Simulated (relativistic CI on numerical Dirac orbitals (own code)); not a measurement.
Relativistic CI calculation for Th⁴⁺

Th⁴⁺. Computed at this level: Dirac-Coulomb-Breit CI, KLI orbitals optimised for each configuration, model QED (radiative potential, 1s self-energy scaled to tabulated hydrogen-like ionisation energies), valence Slater integrals scaled by 0.8, multiplet model of core-to-valence dipole absorption in a parametric crystal field (relativistic CI on numerical Dirac orbitals, in-house).

### The input
```
atom Th  Z=90  charge=4  electrons=86
nucleus A=232  rms_radius_fm=5.7848
hamiltonian dirac-coulomb  breit=on  qed=on  c_scale=1
orbitals kli  potential=per-configuration
slater_scale 0.8
correlation none
mixing on
configurations
  [Xe] 4f14 5d10 6s2 6p6
  [Ar] 3d9 4s2 4p6 4d10 4f14 5s2 5p6 5d10 5f 6s2 6p6
end
absorption M4,5 T=80 lorentz=3 gauss=0.5
crystal_field C2v B20=80 B22=-530 B40=-1720 B42=-1780 B44=-1400 B60=-2530 B62=-110 B64=640 B66=950
```

Hardware: 1 CPU thread, shared host.

The program writes its results to a structured record and prints no log; tables and figures of this report are taken from that record.

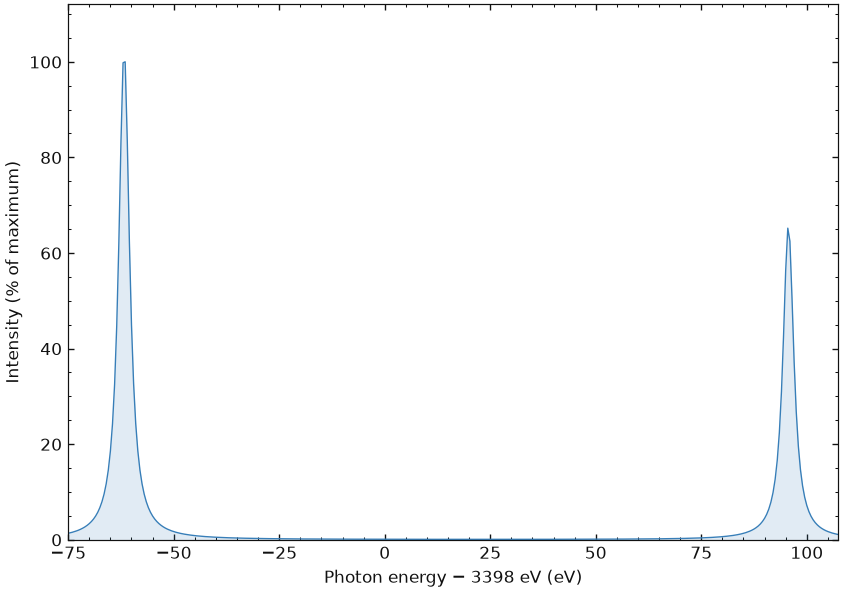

Figure 1. M₄,₅ X-ray absorption of Th V (Th⁴⁺), [Rn], in a field of C2v symmetry with B20 = 80, B22 = −530, B40 = −1,720, B42 = −1,780, B44 = −1,400, B60 = −2,530, B62 = −110, B64 = 640, B66 = 950 cm⁻¹ (Wybourne parameters). Multiplet model: relativistic Dirac–Coulomb–Breit theory, one configuration a step, Slater integrals scaled by 0.8, 80 K, Voigt broadening (Lorentzian 3 eV, Gaussian 0.5 eV full widths), computed with a radial Dirac CI code. The main maxima lie at 3336.3 eV (100) and 3493.6 eV (65), heights in % of the largest; the centroid is at 3397.8 eV. The lower edge holds 0.61 of the intensity (branching ratio, edges parted at 3414 eV), and the core spin-orbit splitting of the orbitals is 163 eV. The ground state has S = 0.00.

### Results in brief

| quantity | value |
| --- | --- |
| outcome | converged |

### Notes

Caveats: free-ion energies, so absolute edge positions are off by a few eV from solids.
